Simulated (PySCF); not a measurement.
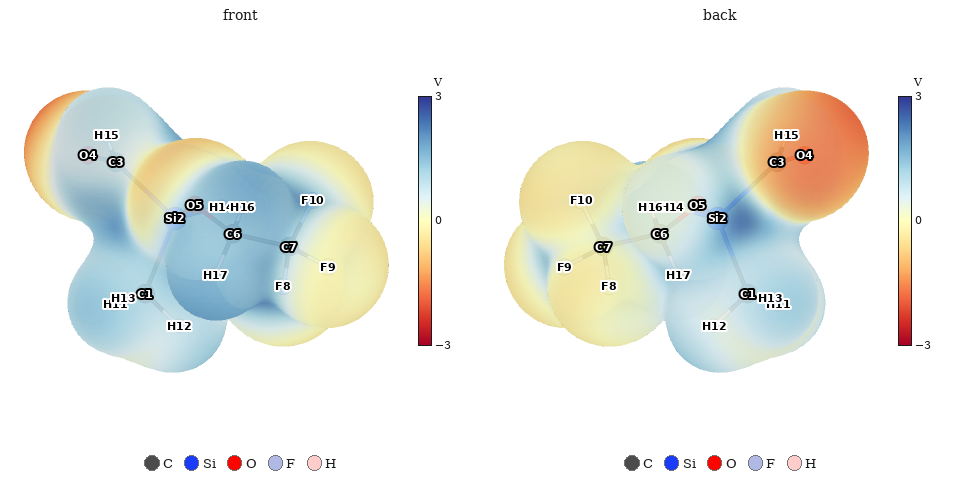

Figure. C4H7F3O2Si. The electrostatic potential painted on the density surface at 0.004 e/bohr³, seen from the front and from behind; red is negative and blue positive.

Geometry: GFN2-xTB.

These are results of PBE0/pcSseg-1, SCF density, gas phase, non-relativistic (PySCF 2.14.0), not measurements.

```
atom    x (Å)    y (Å)    z (Å)
   C  -1.5152   0.1675  -1.4023
  Si  -0.8854   0.3791   0.3775
   C  -2.1925  -0.2287   1.6384
   O  -3.2782   0.2787   1.7509
   O   0.3139  -0.6802   0.7594
   C   1.5252  -0.8972   0.1381
   C   2.2753   0.4001  -0.1426
   F   1.6860   1.1267  -1.1036
   F   3.5237   0.1531  -0.5620
   F   2.3683   1.1851   0.9316
   H  -1.6767  -0.8813  -1.6468
   H  -0.8121   0.5740  -2.1251
   H  -2.4604   0.6827  -1.5402
   H  -0.5022   1.7603   0.6618
   H  -1.9277  -1.0913   2.2865
   H   2.1545  -1.5095   0.7940
   H   1.3964  -1.4072  -0.8255
```

Which sites attract a positive test charge, and which a negative one?

Answer. A positive charge is drawn to the negative regions and a negative charge to the positive ones. The most negative region (about −1.7 V) lies over O4, the most positive (about +2.1 V) over Si2 and C7. O4 is a likely acceptor of a hydrogen bond.

How polar is the molecule by this calculation?

Answer. Its dipole moment is 3.01 D.

Time and hardware: the PBE0/pcSseg-1 NMR shielding run behind this (17 atoms in its input) took 93 s of wall time on one thread of Arm Neoverse N1, with a peak memory of 0.94 GiB. The host was shared with other jobs, which can slow a run.
